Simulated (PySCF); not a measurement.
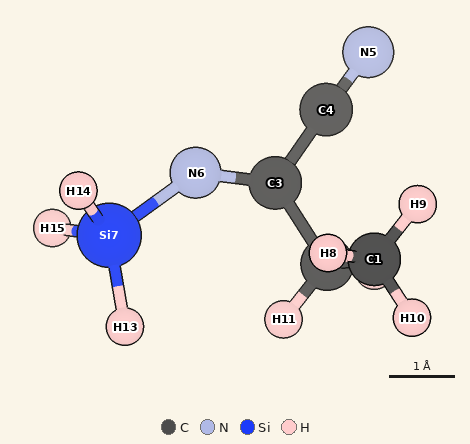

**Figure 1.** The structure (ball-and-stick view, seen at a tilt; atoms are numbered from 1 in the order of the input). Bond lengths as drawn: C–C 1.43 to 1.53 Å, C–H 1.09 Å, C–N 1.15 to 1.26 Å, H–Si 1.46 to 1.47 Å and N–Si 1.72 Å.

Spin–spin coupling calculation of C$_{4}$H$_{8}$N$_{2}$Si

The run: spin–spin coupling calculation of C$_{4}$H$_{8}$N$_{2}$Si. Method and program: KT3/cc-pVDZ indirect spin-spin coupling, non-relativistic, gas phase (PySCF 2.14.0).

The run did not end well. The geometry comes from this level: GFN2-xTB.

**Input file**
```
{"job": {"kind": "j", "xc": "KT3", "basis": "cc-pVDZ", "scf": {"max_cycle": 1, "guess": "random"}}, "charge": 0, "multiplicity": 1}
C     -1.592247    -1.079580    -0.244843
C     -0.688899    -0.484225     0.836960
C     -0.138687     0.835418     0.361265
C     -1.083540     1.911607     0.419851
N     -1.855784     2.755372     0.482061
N      1.006349     1.071249    -0.095758
Si     2.439410     0.180272    -0.406862
H     -1.025214    -1.241497    -1.159551
H     -2.422358    -0.410557    -0.463144
H     -1.995707    -2.032756     0.088393
H      0.142763    -1.158320     1.046357
H     -1.266695    -0.329525     1.751507
H      2.449510    -1.253091    -0.080899
H      2.600307     0.359248    -1.846348
H      3.426377     0.884375     0.404203
```

The first line tells a small driver script what to run in PySCF; the rest is the geometry in Å.

Command:
```bash
OMP_NUM_THREADS=1 python <driver script> task.json out
```

**What the program printed**
```
start from random orthonormal orbitals
final grid: 121720 points
cycle   1  E = -492.9110916897  dE = -3.283e+02  |g| = 8.898e+00  |ddm| = 3.788e+02
SCF not converged, last energy = -492.9110916897
```

**What the run reported**

```json
{"quantity": "outcome", "value": "not converged"}
{"quantity": "total energy", "value": "−492.911092 hartree"}
{"quantity": "HOMO", "value": "−50.80 eV"}
{"quantity": "LUMO", "value": "−49.66 eV"}
{"quantity": "dipole moment", "value": "227.57 D"}
{"quantity": "hardware", "value": "1 CPU thread, shared host"}
{"quantity": "wall time", "value": "4.2 s"}
{"quantity": "peak memory", "value": "0.5 GiB"}
```

Some settings of this run were drawn to be unusual or wrong. The run did not converge. At least one of its steps failed, so the values that rest on that step are not results.

Hardware: one thread of AMD EPYC 7R43. The machine was shared with other jobs.
